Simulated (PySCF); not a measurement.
# C$_{5}$H$_{14}$AlNS: what the fields show

The calculation's input:

```
{"job": {"kind": "nmr", "xc": "PBE0", "basis": "pcSseg-1"}, "charge": 0, "multiplicity": 1}
C      1.371823    -1.403264    -1.430153
S      1.582471    -1.260268     0.363968
Al     1.990731     1.512143     0.632660
C     -0.162784    -1.189371     0.886958
C     -0.867458     0.022742     0.333448
N     -0.089613     1.220939     0.550916
C     -2.370679     0.096979     0.392228
C     -1.670238    -0.077250    -0.926938
H      2.352032    -1.641861    -1.829096
H      1.032764    -0.456387    -1.842597
H      0.677018    -2.207121    -1.651726
H      2.311765     0.903912     2.052632
H      2.745519     1.137314    -0.685979
H      1.597767     3.047086     0.707122
H     -0.658923    -2.110691     0.585266
H     -0.118032    -1.141929     1.976106
H     -0.167759     1.535039     1.523102
H     -0.431739     1.997824    -0.014043
H     -2.825339     1.052487     0.607700
H     -2.912512    -0.742188     0.799663
H     -1.743825    -1.034029    -1.419729
H     -1.653400     0.757280    -1.612356
```

Run with:

```sh
OMP_NUM_THREADS=1 python probes_run.py task.json out
```

Geometry: GFN2-xTB.

Level of theory: PySCF 2.14.0, PBE0/pcSseg-1, SCF density, gas phase, non-relativistic.

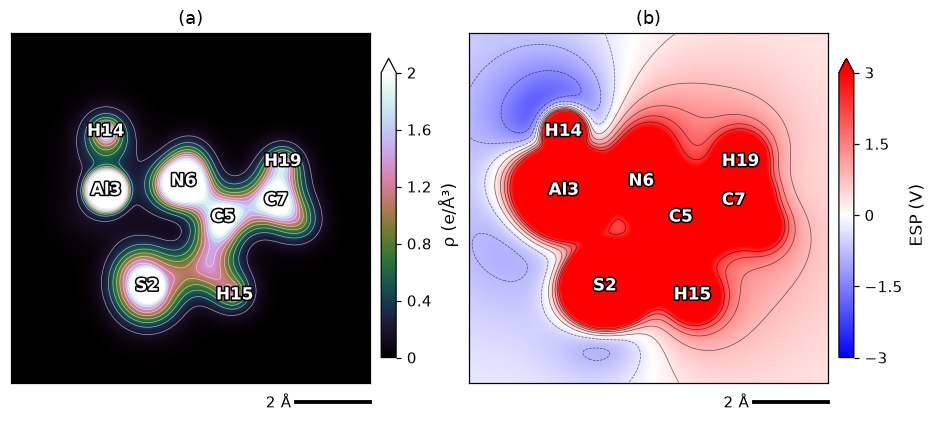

Figure 1. (a) electron density; (b) electrostatic potential on the plane of atoms N6, Al3 and H14.

Describe what can be read from this map.

Answer. Atoms in the plane: S, Al, C, N and H.
C–N (1.44 Å): ρ is about 2 e/Å³ halfway.
C–C (1.51 Å): the density is about 1.6 e/Å³ at the midpoint.
Al–N (2.10 Å): ρ is about 0.41 e/Å³ halfway.
C–H (1.08 Å): ρ at the midpoint is about 2 e/Å³.
Al–H (1.59 Å): the density is about 0.52 e/Å³ at the midpoint.
In this plane, outside the dense part of the molecule, the potential is most negative (−1.8 V) near H14.

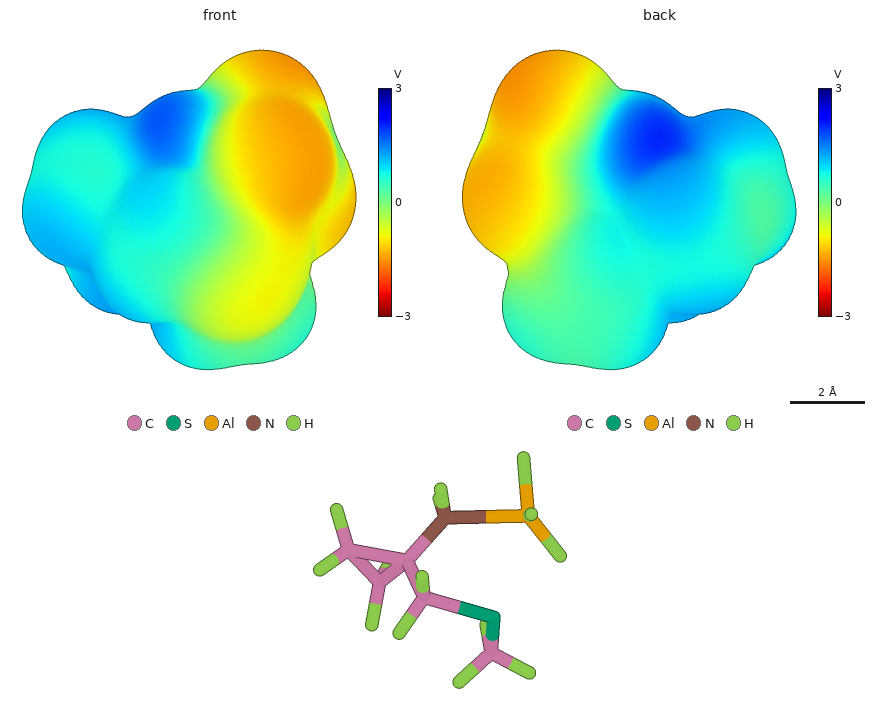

Figure 2. The molecular electrostatic potential painted on the density surface at 0.001 e/bohr³, seen from the front and from behind; the colour scale runs from red (negative) to blue (positive). The bare structure is drawn below in the same view.

Where is the surface potential most negative and most positive?

Answer. The most negative region (about −1.5 V) lies over H14, the most positive (about +2.0 V) over H18.

What dipole moment does the calculation give?

Answer. Its dipole moment is 7.09 D.

Timing: the PBE0/pcSseg-1 NMR shielding run behind this (22 atoms in its input) needed 2.7 min of wall time on one thread of Intel Xeon at 2.5 GHz, with a peak memory of 1.1 GiB. The host was shared with other jobs.
